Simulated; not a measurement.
## Electronic structure of GeH2Li2S in real space

Input

```
crystal:
  periodic: [false, false, false]
  atoms:
    - symbol: Ge
      position_ang: [-2.891767, 0.639366, 2.027885]
    - symbol: Li
      position_ang: [-1.763790, -1.316557, 3.394898]
    - symbol: Li
      position_ang: [-3.541062, 1.931604, 4.033347]
    - symbol: S
      position_ang: [-1.674188, 0.761628, 4.079836]
    - symbol: H
      position_ang: [-1.716513, 0.673820, 0.983032]
    - symbol: H
      position_ang: [-2.990064, -1.000684, 2.046389]
basis:
  gaussian:
    orbitals: def2-TZVPD
hamiltonian:
  xc: pbe0
output:
  forces: true
  orbitals: {seedname: orbitals}
```

Launched as:

```sh
dft run input.yaml --threads 1 --pin off --max-ram 2610MiB --events-out events.jsonl --progress --plain --runs-dir runs
```

Geometry: PBE0-D3(BJ)/pcseg-1.

Method: isolated molecule in a Gaussian basis; Kohn-Sham density functional theory, functional PBE0.

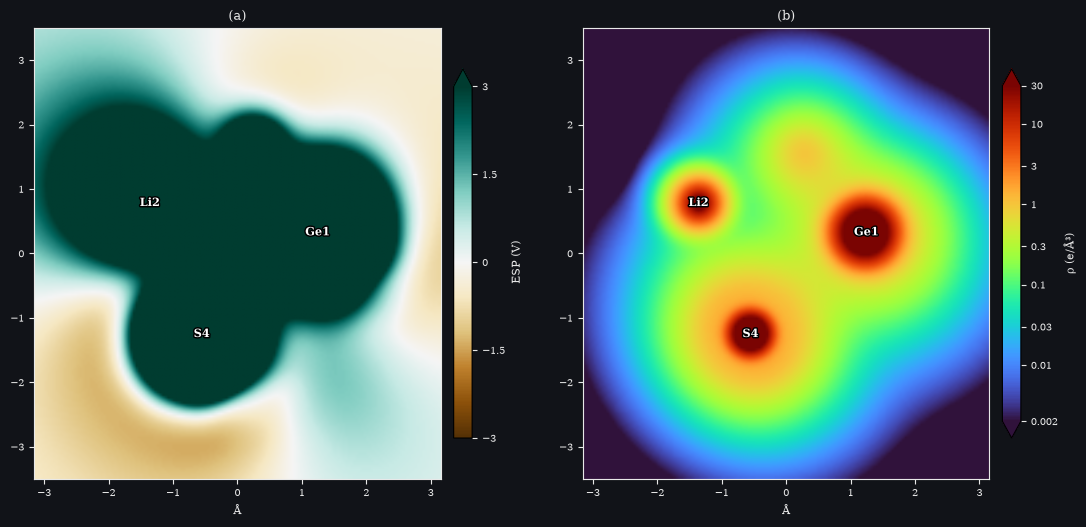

Figure 1. (a) molecular electrostatic potential; (b) total electron density on the plane of atoms Ge1, S4 and Li2.

### Describe what can be read from this map.

The section cuts through Ge, Li and S sites.
Li–S (2.19 Å): ρ is about 0.48 e/Å³ halfway.
Ge–S (2.39 Å): ρ at the midpoint is about 0.54 e/Å³.
In this plane, outside the dense part of the molecule, the potential is most negative (−1.4 V) near S4.

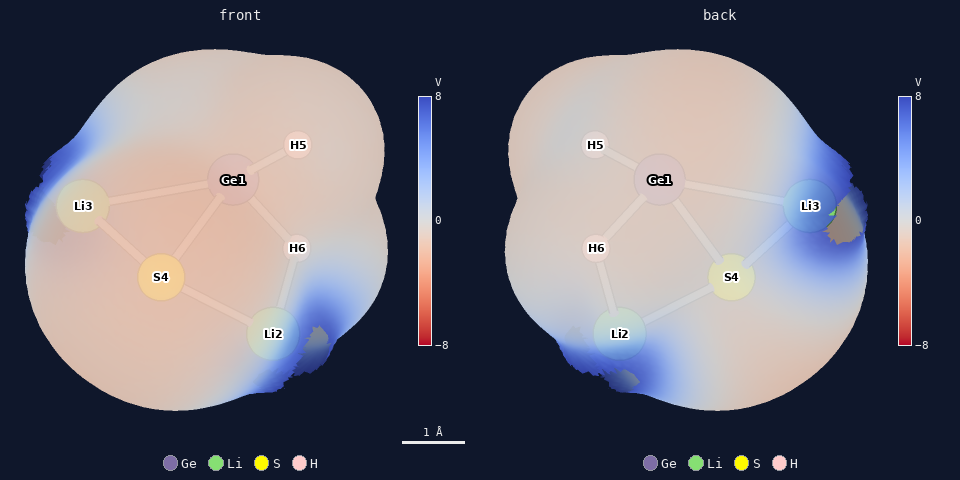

Figure 2. The molecular electrostatic potential painted on the density surface at 0.002 e/bohr³, seen from the front and from behind; red is negative and blue positive.

### Where is the surface potential most negative and most positive?

The most negative region (about −1.9 V) lies over S4, the most positive (about +7.6 V) over Li2 and Li3.

### What dipole moment does the calculation give?

Its dipole moment is 3.62 D.

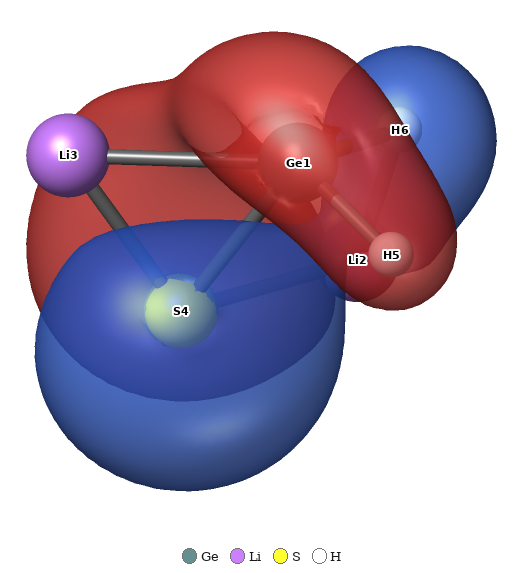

Figure 3. The HOMO−1 at ±0.06 Å⁻³ᐟ² (red and blue are the two phases), seen from one side.

### Describe this orbital and give its energy.

It lies mainly on S4 (about 70 %), Ge1 (about 10 %) and Li2 (about 5 %); largely a lone pair of S4. Its energy is −5.97 eV.

The run behind this (6 atoms in its input) needed 6.9 s on one thread of Arm Neoverse V2. The host was shared with other jobs. The program was a development build.
